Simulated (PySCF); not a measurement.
# SiF4: geometry relaxation

SiF4, SMILES F[Si](F)(F)F, computed with PBE0-D3(BJ)/def2-SVP geometry optimisation, gas phase (PySCF 2.14.0).

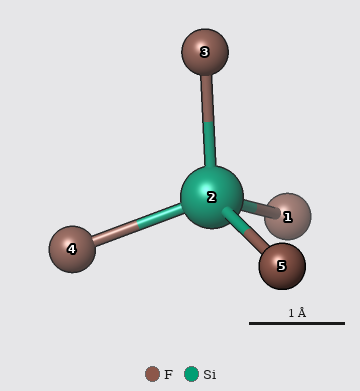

Figure 1. The structure as given in the input (ball-and-stick view, seen at a tilt; atoms are numbered from 1 in the order of the input). Bond lengths as drawn: F–Si 1.54 to 1.57 Å.

**The input**
```
{"job": {"xc": "PBE0", "basis": "def2-SVP", "d3": "d3bj", "grid": 1, "shake": 0.01, "kind": "geom"}, "charge": 0, "multiplicity": 1}
F     -1.234910    -0.053180    -0.932600
Si    -0.003890    -0.003890    -0.005640
F      1.269990    -0.259880    -0.863970
F      0.140160     1.403050     0.686350
F     -0.137790    -1.120060     1.077970
```

The first line tells a small driver script what to run in PySCF; the rest is the geometry in Å.

Command:
```bash
OMP_NUM_THREADS=1 python <driver script> task.json out
```

**The program's output**
```
step   0  E = -688.20164458  max force = 0.033930
step   1  E = -688.20480567  max force = 0.004297
step   2  E = -688.20486908  max force = 0.001413
step   3  E = -688.20489146  max force = 0.000328
step   4  E = -688.20492081  max force = 0.001578
step   5  E = -688.20499679  max force = 0.004415
step   6  E = -688.20503962  max force = 0.003207
step   7  E = -688.20510762  max force = 0.000627
step   8  E = -688.20512320  max force = 0.001413
step   9  E = -688.20513536  max force = 0.000558
step  10  E = -688.20514680  max force = 0.000141
optimisation converged
```

**Trajectory as extended XYZ (Å, eV, eV/Å), 11 frames, from step=0 to step=10**
```
5
Properties=species:S:1:pos:R:3:forces:R:3 step=0 energy=-18726.92061
F    -1.2349   -0.0532   -0.9326   -1.7448   0.0760  -1.1587
Si   -0.0039   -0.0039   -0.0056    0.7494   0.4424   0.7704
F     1.2700   -0.2599   -0.8640    1.1792  -0.2541  -0.7308
F     0.1402    1.4030    0.6864   -0.0722   0.4992   0.2628
F    -0.1378   -1.1201    1.0780   -0.1117  -0.7635   0.8563
5
Properties=species:S:1:pos:R:3:forces:R:3 step=1 energy=-18727.00663
F    -1.2813   -0.0007   -0.9316    0.2210  -0.0385   0.1147
Si    0.0065    0.0253    0.0045   -0.1800  -0.0632  -0.1271
F     1.3098   -0.2510   -0.8611   -0.1169   0.0250   0.0606
F     0.1045    1.4502    0.6918    0.0740   0.0510   0.0207
F    -0.1310   -1.0901    1.1260    0.0020   0.0256  -0.0689
5
Properties=species:S:1:pos:R:3:forces:R:3 step=2 energy=-18727.00835
F    -1.2777    0.0004   -0.9325    0.0727  -0.0016   0.0551
Si    0.0032    0.0273    0.0064   -0.0719  -0.0247  -0.0564
F     1.3019   -0.2541   -0.8603   -0.0150   0.0074   0.0070
F     0.1180    1.4521    0.6938    0.0285   0.0036   0.0048
F    -0.1369   -1.0919    1.1221   -0.0143   0.0152  -0.0105
5
Properties=species:S:1:pos:R:3:forces:R:3 step=3 energy=-18727.00896
F    -1.2774    0.0077   -0.9304   -0.0169   0.0106   0.0003
Si    0.0019    0.0274    0.0064    0.0052   0.0039   0.0026
F     1.2970   -0.2616   -0.8618    0.0165  -0.0104  -0.0115
F     0.1336    1.4509    0.6942    0.0084  -0.0042  -0.0025
F    -0.1466   -1.0907    1.1213   -0.0133   0.0000   0.0111
5
Properties=species:S:1:pos:R:3:forces:R:3 step=4 energy=-18727.00976
F    -1.2792    0.0226   -0.9262   -0.0811   0.0190  -0.0445
Si    0.0011    0.0273    0.0060    0.0676   0.0245   0.0521
F     1.2901   -0.2789   -0.8649    0.0269  -0.0268  -0.0184
F     0.1588    1.4494    0.6921   -0.0060  -0.0074  -0.0112
F    -0.1625   -1.0865    1.1226   -0.0073  -0.0093   0.0221
5
Properties=species:S:1:pos:R:3:forces:R:3 step=5 energy=-18727.01183
F    -1.2866    0.0816   -0.9097   -0.2270   0.0471  -0.1548
Si   -0.0005    0.0273    0.0052    0.2189   0.0624   0.1648
F     1.2608   -0.3550   -0.8756    0.0388  -0.0650  -0.0253
F     0.2559    1.4432    0.6758   -0.0516  -0.0186  -0.0292
F    -0.2211   -1.0633    1.1339    0.0209  -0.0258   0.0444
5
Properties=species:S:1:pos:R:3:forces:R:3 step=6 energy=-18727.01299
F    -1.2885    0.0858   -0.9091   -0.1643   0.0338  -0.1136
Si    0.0001    0.0273    0.0051    0.1649   0.0453   0.1239
F     1.2587   -0.3658   -0.8754    0.0231  -0.0515  -0.0160
F     0.2604    1.4448    0.6702   -0.0392  -0.0091  -0.0266
F    -0.2222   -1.0582    1.1388    0.0156  -0.0186   0.0323
5
Properties=species:S:1:pos:R:3:forces:R:3 step=7 energy=-18727.01485
F    -1.2968    0.1250   -0.9005    0.0323  -0.0137   0.0096
Si    0.0024    0.0276    0.0057   -0.0174  -0.0130  -0.0175
F     1.2316   -0.4552   -0.8739   -0.0160   0.0159   0.0146
F     0.3226    1.4523    0.6253   -0.0065   0.0052  -0.0060
F    -0.2514   -1.0159    1.1731    0.0077   0.0056  -0.0007
5
Properties=species:S:1:pos:R:3:forces:R:3 step=8 energy=-18727.01527
F    -1.2929    0.0857   -0.9103    0.0726  -0.0231   0.0540
Si    0.0030    0.0274    0.0064   -0.0723  -0.0206  -0.0532
F     1.2532   -0.4095   -0.8674   -0.0115   0.0103   0.0137
F     0.2646    1.4605    0.6333    0.0195   0.0143  -0.0045
F    -0.2196   -1.0303    1.1677   -0.0083   0.0190  -0.0099
5
Properties=species:S:1:pos:R:3:forces:R:3 step=9 energy=-18727.01560
F    -1.2930    0.0885   -0.9087    0.0287  -0.0126   0.0204
Si    0.0024    0.0274    0.0061   -0.0277  -0.0070  -0.0207
F     1.2496   -0.4193   -0.8667   -0.0035   0.0026   0.0071
F     0.2765    1.4610    0.6271    0.0047   0.0079  -0.0065
F    -0.2271   -1.0237    1.1717   -0.0022   0.0091  -0.0003
5
Properties=species:S:1:pos:R:3:forces:R:3 step=10 energy=-18727.01591
F    -1.2924    0.0783   -0.9091   -0.0021  -0.0040  -0.0032
Si    0.0021    0.0274    0.0059    0.0021   0.0027   0.0011
F     1.2493   -0.4302   -0.8606    0.0029  -0.0010  -0.0002
F     0.2791    1.4678    0.6100   -0.0040   0.0017  -0.0050
F    -0.2297   -1.0095    1.1834    0.0011   0.0006   0.0073
```

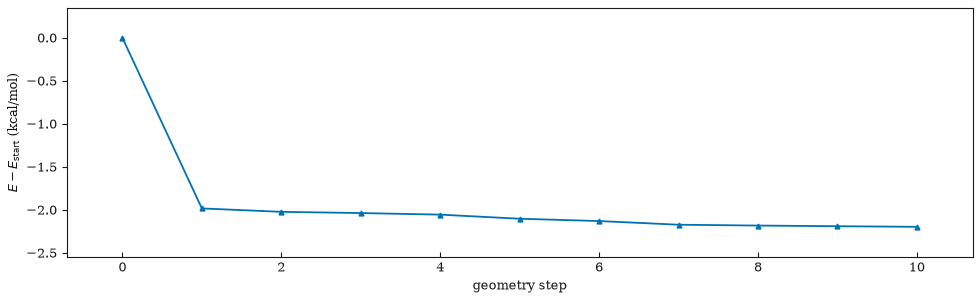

Figure 2. Progress of the relaxation, step by step (steps are counted from 0).

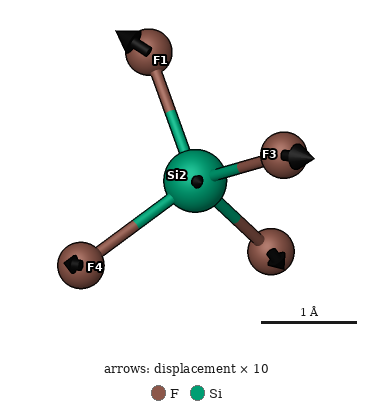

Figure 3. The starting structure with the displacements as black arrows, magnified 10 times (ball-and-stick view, seen at a tilt). The two geometries are laid on each other by the best rigid fit. The atom that moves furthest after the best rigid fit is F1 (0.045 Å). By element the largest moves are F 0.045 Å, Si 0.011 Å. Distances before and after: F1–Si2 1.542 → 1.586 Å, Si2–F3 1.557 → 1.586 Å, Si2–F4 1.575 → 1.586 Å. Among the angles that change: F1–Si2–F4 111.5° → 109.5°. After 10 geometry steps the energy has fallen by 2.20 kcal/mol. The largest force component goes from 1.7 to 0.0073 eV/Å. (Atoms are counted from 1 in the order of the input.)

**Key numbers**

```csv
quantity,value
outcome,converged
total energy,−688.205147 hartree
dipole moment,0.01 D
point group,Td
hardware,"1 CPU thread, shared host"
wall time,15 s
peak memory,0.32 GiB
```

Hardware: one thread of Arm Neoverse V2. The machine was shared with other jobs.
